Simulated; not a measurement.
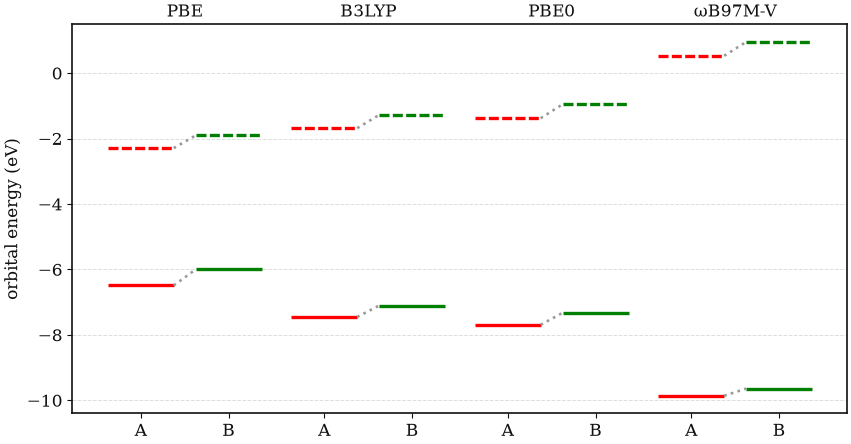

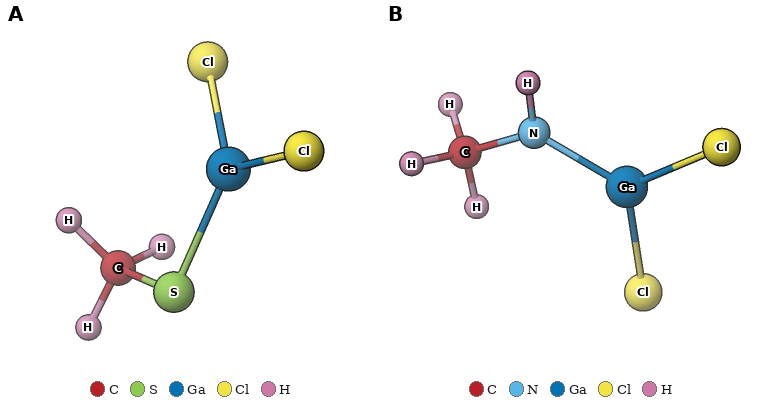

One change: A, CH₃Cl₂GaS (SMILES C[S][Ga]([Cl])[Cl]), becomes B, CH₄Cl₂GaN (SMILES C[NH][Ga]([Cl])[Cl]). CH₃S (bound through S) on Ga is replaced by CH₄N (bound through N). HOMO (solid) and LUMO (dashed) computed in def2-TZVPP at PBE0-D4/def2-TZVP geometries, both minima by their frequencies, gas phase. Empty levels above zero depend strongly on the basis.

**What does the change do to HOMO and LUMO?**

PBE: the HOMO rises by 0.49 eV, the LUMO rises by 0.39 eV, and the separation goes from 4.20 to 4.09 eV. B3LYP: the HOMO rises by 0.35 eV, the LUMO rises by 0.40 eV, and the separation goes from 5.77 to 5.83 eV. PBE0: the HOMO rises by 0.37 eV, the LUMO rises by 0.42 eV, and the separation goes from 6.31 to 6.37 eV. ωB97M-V: the HOMO rises by 0.22 eV, the LUMO rises by 0.42 eV, and the separation goes from 10.39 to 10.59 eV.

**Do the functionals agree on the effect?**

They agree on the direction for both levels; the HOMO shift lies between 0.22 and 0.49 eV and the LUMO shift between 0.39 and 0.42 eV, while the separations themselves differ by up to 6.5 eV between functionals.

Caveats: one conformer of each flexible molecule.
